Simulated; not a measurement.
# KNb2W2: one candidate of a structure search, part 3 of 4

The task: take a trial cell of KNb2W2 to zero force and stress.

DFT PBE, scalar-relativistic, plane waves, PAW.

## 4. Spin check on a coarse mesh

File input.yaml:

```yaml
crystal:
  lattice:
    - [4.7730708931, 0.0, 0.0]
    - [0.0, 4.7730708931, 0.0]
    - [0.0, 0.0, 4.943975946]
  atoms:
    - { symbol: K, position: [0.5, 0.5, 0.5] }
    - { symbol: Nb, position: [0.0, 0.0, 0.5], spin: 1.0 }
    - { symbol: Nb, position: [0.5, 0.5, 0.0], spin: 1.0 }
    - { symbol: W, position: [0.0, 0.5, 0.0] }
    - { symbol: W, position: [0.5, 0.0, 0.0] }
basis:
  ecutwfc: 420
kpoints:
  mp_grid: { grid: [4, 4, 4] }
hamiltonian:
  xc: pbe
scf:
  occupations: { method: gaussian, width: 0.1 }
  lower_state_search: "off"
output:
  forces: true
  stress: true
  eigenvalues: true
  populations: true
magnetization:
  spin_polarized: true
```

On the command line:

```console
> dft run input.yaml --threads 1 --pin off --max-ram 2560MiB --backend cpu --events-out ev --progress --plain --runs-dir out
```

Output, cut to the lines that bear on the results:

```text
[...]
SCF converged after 20 iterations
Magnetization: 0.5573 μB (31.7786 up, 31.2214 down)
Absolute magnetization: 1.3547 μB (∫|ρ↑−ρ↓|, with the PAW one-centre terms)
Spin contamination: 0.2190 ħ² per cell (⟨S²⟩ above its minimum at these occupations)
[...]
        0.000000       0.134308       0.000000
        0.000000       0.000000       0.801847
  P = ⅓ Tr σ = 0.3568 GPa (3.568 kbar)
--- Band table (eV; the first three rows and the last of 36) ---
[...]
--- Löwdin populations: 5 sites ---
  site symbol       q [e]    m [muB]
     0      K      8.4382     0.0007
     1     Nb     12.9523     0.9891
     2     Nb     13.4658    -0.0677
     3      W     13.8424    -0.1814
     4      W     13.8424    -0.1814
  spilling = 0.007285 (of n_electrons = 63.000000)
```

Wall time 17 s (1 thread of Intel Xeon 6975P-C (Granite Rapids), shared host); peak memory 0.51 GiB.

By site:

| atom | moment in the atom's sphere (μB) | Löwdin electrons |
| --- | --- | --- |
| K1 | 0.01 | 8.44 |
| Nb2 | 0.79 | 12.95 |
| Nb3 | -0.02 | 13.47 |
| W4 | -0.10 | 13.84 |
| W5 | -0.10 | 13.84 |

The Löwdin counts miss 0.46 of the 63 electrons, which the atomic orbitals do not span, so they are no charges.

The same cell is solved with trial moments on Nb. The largest site moment that stays is 0.79 μB and the cell's total 0.56 μB. The workflow keeps spin only above 0.25 μB on a site, so spin is kept from here on.

## 5. Relaxation on the finer mesh

The end of the coarse run is made exact in the group found at a tolerance of 0.06 Å and reduced to its primitive cell.

File input.yaml:

```yaml
crystal:
  lattice:
    - [4.7730708931, 0.0, 0.0]
    - [0.0, 4.7730708931, 0.0]
    - [0.0, 0.0, 4.943975946]
  atoms:
    - { symbol: K, position: [0.5, 0.5, 0.5] }
    - { symbol: Nb, position: [0.0, 0.0, 0.5], spin: 0.87 }
    - { symbol: Nb, position: [0.5, 0.5, 0.0] }
    - { symbol: W, position: [0.0, 0.5, 0.0] }
    - { symbol: W, position: [0.5, 0.0, 0.0] }
basis:
  ecutwfc: 420
kpoints:
  mp_grid: { grid: [8, 8, 8] }
hamiltonian:
  xc: pbe
scf:
  occupations: { method: gaussian, width: 0.1 }
output:
  forces: true
  stress: true
  eigenvalues: true
  populations: true
magnetization:
  spin_polarized: true
relax:
  adjacent_minimum: "off"
  f_tol: 0.01
  max_steps: 80
  cell: { stress_tol: 0.05 }
```

On the command line:

```console
> dft run input.yaml --threads 1 --pin off --max-ram 2560MiB --backend cpu --events-out ev --progress --plain --runs-dir out
```

Output:

```text
Warning: RAYON_NUM_THREADS=1 ignored (pool sized by the plan → 1); use --threads N
[... 10 set-up lines as earlier in the session ...]
Crystal: 5 atoms, lattice volume = 112.635 Å³
Basis set: ecut = 420 eV, 2177 PW (Γ), exchange–correlation on 64×64×72 points (8 copies of the dense FFT grid, shifted against one another)
Bands: 39, of which v1, the nominal top of the filled ones, is band 32 counted from 1 (31 counted from 0)
[... 1 set-up line as earlier in the session ...]
Space group: P4/mmm (ITA 123), of the structure as read, at distance tolerance 4.8e-5 Å
Magnetic group: BNS 123.339 (UNI 999), of the structure as read, at distance tolerance 4.8e-5 Å
k-points: 75 of 512
[... 7 set-up lines as earlier in the session ...]
Initial density: superposition of atomic densities (chi_scale 0.1, normalization cell, long waves kept (reshape's long-wave potential 0.00 eV rms))
Starting moments: Σ|m| = 0.87 μB on 1 of 5 sites
[... 2 set-up lines as earlier in the session ...]
SCF iter   1: F=—  HF=-31403.163953 eV  |F-HF|=—  |Δ(HF+E_count)|=         —  Δρ=5.03e-2 (↑5.03e-2 ↓4.76e-2)  dr2=2.80e1  dr2_m=1.52e-2  M=0.635 μB ∫|m|=0.954 μB  β_m=0.30  ethr=3.10e-3  ⟨swp⟩=5.8  Hψ=24316  notcnv=0
Mixer restart at iter 1: flushing history
preconditioner: auto → Kerker (q_TF=auto, 2.476 Å⁻¹)  [metal: Δε(μ)=0.006 eV  Ē_g=6.579 eV  σ=0.100 eV  W_gap=0.03  n_scr=26 (ndim 8)  ℏωp=18.8 eV  f_vac=0.000  D(μ)=4.47/eV (n_scr^D=32)]
spin=Collinear: Kerker preconditioning applied to the charge; magnetization (m = ρ↑ − ρ↓) channel mixes plain (no charge-response kernel on spin).
SCF iter   2: F=—  HF=-31400.551431 eV  |F-HF|=—  |Δ(HF+E_count)|=    2.61e0  Δρ=2.56e-2 (↑2.56e-2 ↓2.36e-2)  dr2=6.29e0  dr2_m=7.80e-3  M=0.630 μB ∫|m|=0.937 μB  β_m=0.40  ethr=3.10e-3  ⟨swp⟩=3.0  Hψ=10582  notcnv=0  defer=201
SCF iter   3: F=—  HF=-31399.995613 eV  |F-HF|=—  |Δ(HF+E_count)|=   5.56e-1  Δρ=1.23e-2 (↑1.23e-2 ↓1.20e-2)  dr2=1.24e0  dr2_m=1.84e-3  M=0.650 μB ∫|m|=0.902 μB  β_m=0.62  ethr=3.10e-3  ⟨swp⟩=2.7  Hψ=8744  notcnv=0  defer=200
SCF iter   4: F=—  HF=-31399.676729 eV  |F-HF|=—  |Δ(HF+E_count)|=   3.19e-1  Δρ=5.33e-3 (↑5.33e-3 ↓4.65e-3)  dr2=2.28e-1  dr2_m=1.36e-3  M=0.649 μB ∫|m|=0.921 μB  β_m=0.68  ethr=1.98e-3  ⟨swp⟩=2.6  Hψ=9481  notcnv=0  defer=172
SCF iter   5: F=—  HF=-31399.752769 eV  |F-HF|=—  |Δ(HF+E_count)|=         —  Δρ=4.18e-3 (↑4.18e-3 ↓1.84e-3)  dr2=6.58e-2  dr2_m=4.62e-3  M=0.755 μB ∫|m|=1.071 μB  β_m=0.68  ethr=3.62e-4  ⟨swp⟩=2.0  Hψ=8143  notcnv=0  defer=172
Mixer restart at iter 5: flushing history
SCF iter   6: F=—  HF=-31399.769293 eV  |F-HF|=—  |Δ(HF+E_count)|=   1.65e-2  Δρ=2.38e-3 (↑2.38e-3 ↓1.32e-3)  dr2=1.47e-2  dr2_m=2.37e-3  M=0.794 μB ∫|m|=1.157 μB  β_m=0.84  ethr=1.05e-4  ⟨swp⟩=2.0  Hψ=7639  notcnv=0  defer=172
SCF iter   7: F=—  HF=-31399.768548 eV  |F-HF|=—  |Δ(HF+E_count)|=   7.44e-4  Δρ=9.09e-4 (↑6.39e-4 ↓9.09e-4)  dr2=3.57e-3  dr2_m=3.68e-4  M=0.828 μB ∫|m|=1.273 μB  β_m=0.92  ethr=2.34e-5  ⟨swp⟩=2.1  Hψ=8051  notcnv=0  defer=165
SCF iter   8: F=—  HF=-31399.769061 eV  |F-HF|=—  |Δ(HF+E_count)|=   5.13e-4  Δρ=7.31e-4 (↑5.91e-4 ↓7.31e-4)  dr2=1.80e-3  dr2_m=2.44e-4  M=0.836 μB ∫|m|=1.318 μB  β_m=0.94  ethr=5.66e-6  ⟨swp⟩=2.0  Hψ=7732  notcnv=0  defer=164
SCF iter   9: F=—  HF=-31399.768925 eV  |F-HF|=—  |Δ(HF+E_count)|=   1.35e-4  Δρ=6.55e-4 (↑6.55e-4 ↓2.01e-4)  dr2=1.46e-3  dr2_m=1.13e-4  M=0.844 μB ∫|m|=1.371 μB  β_m=0.91  ethr=2.85e-6  ⟨swp⟩=2.0  Hψ=7980  notcnv=0  defer=164
SCF iter  10: F=—  HF=-31399.769169 eV  |F-HF|=—  |Δ(HF+E_count)|=   2.43e-4  Δρ=1.94e-4 (↑1.94e-4 ↓1.62e-4)  dr2=1.41e-5  dr2_m=2.97e-5  M=0.851 μB ∫|m|=1.412 μB  β_m=0.96  ethr=2.31e-6  ⟨swp⟩=2.1  Hψ=7632  notcnv=0  defer=165
SCF iter  11: F=—  HF=-31399.768998 eV  |F-HF|=—  |Δ(HF+E_count)|=   1.71e-4  Δρ=8.23e-5 (↑8.23e-5 ↓5.81e-5)  dr2=4.75e-6  dr2_m=4.51e-6  M=0.851 μB ∫|m|=1.445 μB  β_m=0.98  ethr=2.25e-8  ⟨swp⟩=3.0  Hψ=11559  notcnv=0  defer=165
SCF iter  12: F=—  HF=-31399.769006 eV  |F-HF|=—  |Δ(HF+E_count)|=   7.59e-6  Δρ=2.07e-5 (↑1.40e-5 ↓2.07e-5)  dr2=1.26e-6  dr2_m=1.74e-7  M=0.851 μB ∫|m|=1.460 μB  β_m=0.99  ethr=7.54e-9  ⟨swp⟩=2.5  Hψ=10930  notcnv=0  defer=165
SCF iter  13: F=—  HF=-31399.769006 eV  |F-HF|=—  |Δ(HF+E_count)|=   5.44e-7  Δρ=8.53e-6 (↑8.53e-6 ↓5.98e-6)  dr2=1.38e-7  dr2_m=3.70e-8  M=0.851 μB ∫|m|=1.463 μB  β_m=0.99  ethr=2.00e-9  ⟨swp⟩=2.0  Hψ=7696  notcnv=0  defer=165
SCF iter  14: F=—  HF=-31399.769006 eV  |F-HF|=—  |Δ(HF+E_count)|=   8.29e-8  Δρ=2.60e-6 (↑2.60e-6 ↓9.17e-7)  dr2=1.10e-8  dr2_m=2.01e-9  M=0.851 μB ∫|m|=1.464 μB  β_m=1.00  ethr=2.19e-10  ⟨swp⟩=2.3  Hψ=10259  notcnv=0  defer=165
iter 15 did not close the SCF: its close was put off until two iterations running show no level that it waits for move by more than its bar (scf_convergence_deferred on its scf_iter line)
SCF iter  15: F=-31399.769006 eV  HF=-31399.769006 eV  |F-HF|=7.28e-11  |Δ(HF+E_count)|=   4.21e-9  Δρ=5.30e-7 (↑5.30e-7 ↓2.28e-7)  dr2=3.49e-10  dr2_m=7.28e-11  M=0.851 μB ∫|m|=1.464 μB  β_m=1.00  ethr=1.75e-11  ⟨swp⟩=6.9  Hψ=21212  notcnv=0
iter 16 did not close the SCF: its close was put off until two iterations running show no level that it waits for move by more than its bar (scf_convergence_deferred on its scf_iter line)
SCF iter  16: F=-31399.769006 eV  HF=-31399.769006 eV  |F-HF|=1.82e-11  |Δ(HF+E_count)|=  2.80e-10  Δρ=1.08e-7 (↑1.08e-7 ↓6.58e-8)  dr2=5.53e-11  dr2_m=1.74e-12  M=0.851 μB ∫|m|=1.464 μB  β_m=1.00  ethr=1.00e-12  ⟨swp⟩=1.0  Hψ=16145  notcnv=0
SCF iter  17: F=-31399.769006 eV  HF=-31399.769006 eV  |F-HF|=3.93e-10  |Δ(HF+E_count)|=  3.27e-11  Δρ=2.33e-7 (↑2.33e-7 ↓1.11e-7)  dr2=4.27e-10  dr2_m=5.49e-12  M=0.851 μB ∫|m|=1.464 μB  ethr=1.00e-12  ⟨swp⟩=1.0  Hψ=12798  notcnv=0
SCF 1 converged in 17 iterations: F = -31399.769006 eV  dr2 = 4.27e-10
relax step   1: F+E_penalty+E_count = -31399.76900614 eV  Δ(F+E_penalty+E_count) = +0.000e0 eV  max|allowed force component| = 1.351e-28 eV/Å  Δτ_max = 0.0000 Å  P = +1.347 GPa  Ω = 112.635 Å³  (17 SCF iters, dr2 threshold 1.00e-7 eV, accepted)
[... 19 lines left out ...]
relax step   2: F+E_penalty+E_count = -31399.77781165 eV  Δ(F+E_penalty+E_count) = -8.806e-3 eV  max|allowed force component| = 3.471e-30 eV/Å  Δτ_max = 0.0000 Å  P = -0.223 GPa  Ω = 114.776 Å³  energy of the carried Pulay correction = -3.465e-4 eV  (10 SCF iters, dr2 threshold 5.00e-7 eV, accepted)
[... 15 lines left out ...]
relax step   3: F+E_penalty+E_count = -31399.78083186 eV  Δ(F+E_penalty+E_count) = -3.020e-3 eV  max|allowed force component| = 1.357e-29 eV/Å  Δτ_max = 0.0000 Å  P = -0.043 GPa  Ω = 115.023 Å³  energy of the carried Pulay correction = -3.760e-4 eV  (9 SCF iters, dr2 threshold 5.00e-7 eV, accepted)
[... 15 lines left out ...]
relax step   4: F+E_penalty+E_count = -31399.78114846 eV  Δ(F+E_penalty+E_count) = -3.166e-4 eV  max|allowed force component| = 1.877e-29 eV/Å  Δτ_max = 0.0000 Å  P = +0.008 GPa  Ω = 115.189 Å³  energy of the carried Pulay correction = -3.980e-4 eV  (9 SCF iters, dr2 threshold 1.11e-7 eV, accepted)
[... 15 lines left out ...]
relax step   5: F+E_penalty+E_count = -31399.78155368 eV  Δ(F+E_penalty+E_count) = -4.052e-4 eV  max|allowed force component| = 1.373e-29 eV/Å  Δτ_max = 0.0000 Å  P = +0.009 GPa  Ω = 115.189 Å³  stress off target by 1.00e-2 GPa  SCF on the basis re-selected at this cell (its energy is not comparable with the rows above)  (10 SCF iters)
basis re-selected at this cell: Δ(F+E_penalty+E_count) = -4.052e-4 eV, ΔP = +0.000 GPa vs the last step (what re-selecting the basis moved, of the pressure what is left beyond the Pulay correction that the steps carried, after the strain that the cell walked since its last selection, with what the two solves' SCF thresholds leave and, on support functions, any second-order correction that the steps lacked; it is no measure of the basis error at this ecutwfc). This SCF's stress stands 1.00e-2 GPa from its target on what of the cell is left free (relax.cell.stress_tol is 5.00e-2 GPa) and its largest allowed force component is 1.37e-29 eV/Å (relax.f_tol is 1.00e-2 eV/Å): within both
SCF converged after 10 iterations
Magnetization: 0.9458 μB (31.9729 up, 31.0271 down)
Absolute magnetization: 1.7463 μB (∫|ρ↑−ρ↓|, with the PAW one-centre terms)
Spin contamination: 0.2001 ħ² per cell (⟨S²⟩ above its minimum at these occupations)
Per-site moments (μB) at R_I (Å): [(0.012829027591491392, 1.038844188899861), (1.100085407903564, 1.3948795448617903), (0.012247190634095483, 0.9863287851101771), (-0.1120695527835734, 0.9863287851101771), (-0.11206955278357279, 0.9863287851101771)]
Free energy (F): -31399.781554 eV
Harris-Foulkes:  -31399.781554 eV  (|F-HF|=1.82e-11)
Internal energy: -31399.754653 eV  (E = F + TS)
E sigma→0 (E₀):  -31399.768103 eV
Entropy (-TS):   -0.026901 eV (-5.380 meV/atom)
Fermi energy:    12.851533 eV
--- Per-component energies (eV) ---
  E_band       = -733.472390
  E_kinetic    = 1938.580287
  E_local      = -4650.447339  (includes V_loc(G=0)·N_el)
  E_nonlocal   = 267.680979
  E_hartree    = 1633.043295
  E_xc         = -1011.402421
  E_vxc        = -1057.125689  (∫ρ·V_xc dr)
  E_paw        = -24057.411604  (= ΣΔE_a)
  E_vpaw       = -498.247174  (= ΣTr[D̂ρ^β])
  E_aug_tail   = -0.000108  (compensation charges beyond the density's cutoff)
  E_ewald      = -5519.797742
  E_smearing   = -0.026901  (= −TS)
  E_closure    = 0.000000  (closes the sum)
  Σ components = -31399.781554   (vs F -31399.781554, Δ=0.00e0)
--- Forces (eV/Å), atoms counted from 1 ---
  atom   1  K      0.00000000     0.00000000     0.00000000
  atom   2  Nb    -0.00000000    -0.00000000     0.00000000
  atom   3  Nb     0.00000000     0.00000000     0.00000000
  atom   4  W      0.00000000    -0.00000000     0.00000000
  atom   5  W      0.00000000     0.00000000     0.00000000
  max |Σ_I F_I| component: 5.44e-29 eV/Å
--- Stress (GPa, compression-positive) ---
        0.010037       0.000000       0.000000
        0.000000       0.010037       0.000000
        0.000000       0.000000       0.005808
  P = ⅓ Tr σ = 0.0086 GPa (0.086 kbar)
--- Band table (eV; the first three rows and the last of 150) ---
  k-point 0 ↑: bands = ["-61.0333", "-61.0244", "-42.9991", "-41.6727", "-25.7080", "-25.7080", "-25.2486", "-25.2486", "-25.1630", "-25.1341", "-19.0686", "-19.0686", "-18.9630", "-18.1229", "-17.7837", "-17.5890", "-17.5890", "-1.6881", "-1.1602", "-1.1602", "6.9640", "8.2868", "8.5985", "9.1876", "9.1876", "9.6534", "10.5092", "10.6820", "12.0469", "12.0469", "12.5186", "13.0035", "14.3188", "14.3698", "14.7515", "15.0270", "15.0270", "15.1618", "15.1618"]
[... 3 lines left out ...]
--- Relaxed structure (4 steps of the walk, 4 accepted, 1 SCFs on fresh bases) ---
  F+E_penalty+E_count = -31399.78155368 eV   max|allowed force component| = 1.373e-29 eV/Å   (the final SCF, on the basis selected at the relaxed cell)
  cell:  # Å, volume = 115.1893 Å³
    - [4.782200170231161, 3.8069542689848726e-34, 0.0]
    - [3.8069542689848726e-34, 4.782200170231161, 0.0]
    - [0.0, 0.0, 5.036820309817507]
  atoms:
    - { symbol: K, position: [0.5, 0.5, 0.5] }
    - { symbol: Nb, position: [2.9953283949151725e-34, -1.056279151010541e-36, 0.5] }
    - { symbol: Nb, position: [0.5, 0.5, 0.0] }
    - { symbol: W, position: [-1.0648815829864788e-34, 0.5, 0.0] }
    - { symbol: W, position: [0.5, 9.03243043657323e-36, 0.0] }
--- Löwdin populations: 5 sites ---
  site symbol       q [e]    m [muB]
     0      K      8.4710     0.0038
     1     Nb     12.9497     1.3797
     2     Nb     13.4355    -0.0065
     3      W     13.8479    -0.2175
     4      W     13.8479    -0.2175
  spilling = 0.007111 (of n_electrons = 63.000000)
```

Run time: 3.2 min. Hardware: 1 thread of Intel Xeon 6975P-C (Granite Rapids), shared host; peak memory 0.83 GiB.

The steps of the relaxation:

| step | energy from step 1 (eV/cell) | largest force component (eV/Å) | pressure (GPa) | volume (Å³) |
| --- | --- | --- | --- | --- |
| 1 | 0.0000 | 0.0000 | 1.35 | 112.63 |
| 2 | -0.0088 | 0.0000 | -0.22 | 114.78 |
| 3 | -0.0118 | 0.0000 | -0.04 | 115.02 |
| 4 | -0.0121 | 0.0000 | 0.01 | 115.19 |
| 5 | -0.0125 | 0.0000 | 0.01 | 115.19 |

Step 1 is the start. Step 5 repeats the geometry before it on a plane-wave basis chosen anew for that cell, so its energy need not be comparable with the rows above.

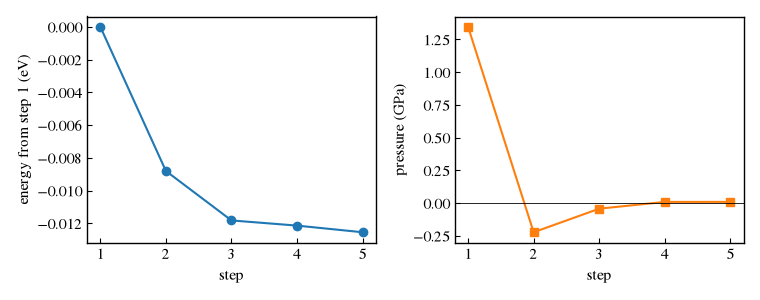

Energy and pressure along the relaxation.

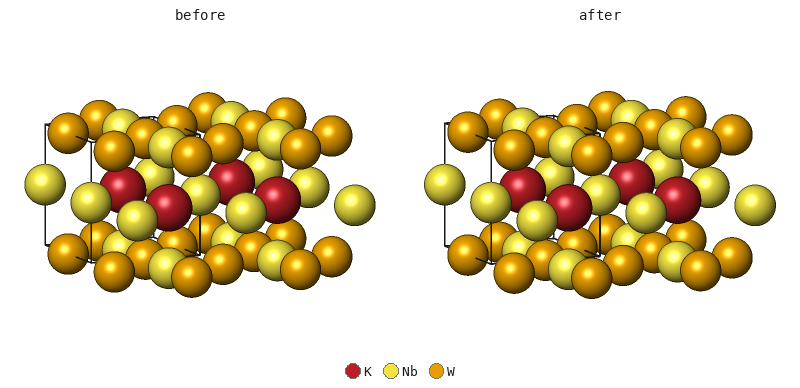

Before and after, at one scale.

|  | before | after | change |
| --- | --- | --- | --- |
| a (Å) | 4.773 | 4.782 | +0.2 % |
| b (Å) | 4.773 | 4.782 | +0.2 % |
| c (Å) | 4.944 | 5.037 | +1.9 % |
| volume (Å³/atom) | 22.53 | 23.04 | +2.3 % |
| shortest distance (Å) | 2.387 | 2.391 | +0.2 % |
| space group (0.01 Å) | P4/mmm | P4/mmm | same |

Forces and stress were held to the start's 16 operations: a distortion of lower symmetry was not tested.

By site:

| atom | moment in the atom's sphere (μB) | Löwdin electrons |
| --- | --- | --- |
| K1 | 0.01 | 8.47 |
| Nb2 | 1.10 | 12.95 |
| Nb3 | 0.01 | 13.44 |
| W4 | -0.11 | 13.85 |
| W5 | -0.11 | 13.85 |

The Löwdin counts miss 0.45 of the 63 electrons, which the atomic orbitals do not span, so they are no charges.

(Continued in part 4 of 4.)
